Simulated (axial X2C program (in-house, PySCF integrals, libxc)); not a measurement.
## Relativistic diatomic calculation for InTc

- system: InTc, single determinant with Ω = 3.
- method: PBE0, two-component X2C with atomic mean-field Coulomb and Gaunt terms, In dyall-cv3z, Tc dyall-cv3z (cores contracted) (axial X2C program (in-house, PySCF integrals, libxc))

## Results in brief

- outcome: converged
- bond length rₑ: 2.786 Å
- ωₑ: 154.2 cm⁻¹
- energy at the minimum: −10161.54562 hartree
- depth below the fragments: 1.57 eV
- hardware: 1 thread of Arm Neoverse V1, 24 GiB of memory available, shared host
- wall time: 33 s
- peak memory: 0.78 GiB

## Remarks

To bear in mind: 5 of the 10 points asked for were kept.

## Input
```
{"zs": [49, 43], "q": 0, "bas": ["dyall-cv3z", "dyall-cv3z"], "levels": ["PBE0", "HF", "PBEsol"], "cc": true, "r0": 2.7, "thr": -1.0, "nmax": 90, "npts": 10, "nst": 2, "ntry": 6}
```

The line is the task of a batch: nuclear charges, charge, bases, the levels to run, a first guess of the distance and further settings. This report covers PBE0 with spin-orbit coupling. The log is that of the reference distance 2.791 Å, started from orbitals converged before.

The run was one of a batch that the task file lists, launched with:
```bash
python <driver script> task.json out
```

## The program's output
```
two-component X2C + atomic mean field  PBE0
basis functions 279  fitting functions 1321  grid points 5804
iter        total energy     max residual
   1     -10161.545613425     5.14e-05
   2     -10161.545613446     1.42e-05
   3     -10161.545613454     5.30e-05
   4     -10161.545613458     1.80e-05
converged
one-electron -14791.19322400  Coulomb 4525.77327458  exact exchange -71.47537812  xc functional -218.80027952  nuclear repulsion 399.48992598  atomic mean-field constant -5.33993238
```

## The points of the curve

| R (Å) | E (hartree) | dipole (D; origin at the first atom, positive when the second is positive) | highest filled (eV) | lowest empty (eV) |
| --- | --- | --- | --- | --- |
| 2.623 | −10161.542840 | 0.97 | −4.46 | −2.53 |
| 2.707 | −10161.545029 | 0.81 | −4.48 | −2.45 |
| 2.791 | −10161.545613 | 0.65 | −4.49 | −2.38 |
| 2.889 | −10161.544825 | 0.45 | −4.41 | −2.30 |
| 2.986 | −10161.542917 | 0.25 | −4.29 | −2.24 |

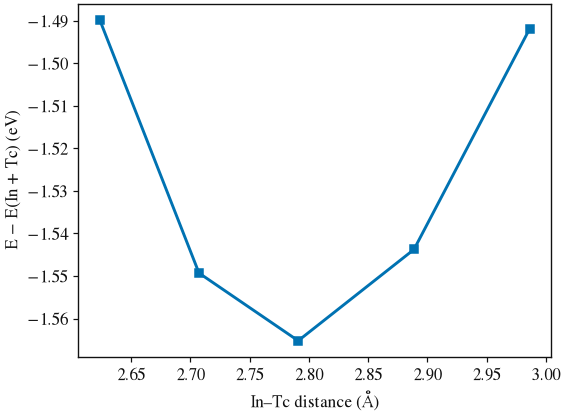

Figure 1. Energy at 5 bond lengths, for one set of occupations held fixed; the line joins the points. A polynomial of degree 3 through 5 points gives rₑ = 2.786 Å, ωₑ = 154.2 cm⁻¹ and Bₑ = 0.04085 cm⁻¹. The minimum lies 1.57 eV below In + Tc, each computed as one determinant at the same level.

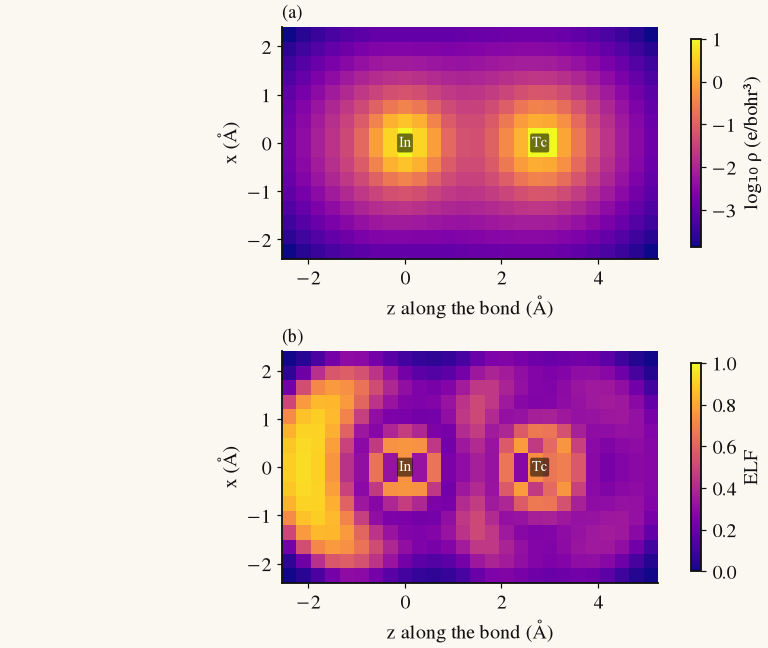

Figure 2. (a) electron density on a logarithmic scale; (b) electron localisation function, in a plane that holds the axis, at 2.79 Å, on points 0.3 Å apart (one half computed, the other mirrored); the structure near the nuclei is finer than these points.

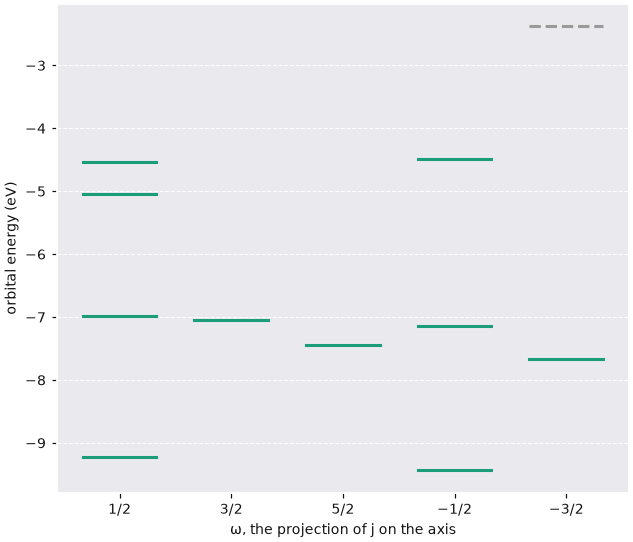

Figure 3. Orbital energies near the frontier at 2.79 Å, filled (solid) and empty (dashed). The highest filled spinor (−1/2; 60 % In p, 21 % Tc s) lies at −4.49 eV, the lowest empty one (−3/2; 49 % In p, 42 % Tc d) at −2.38 eV.
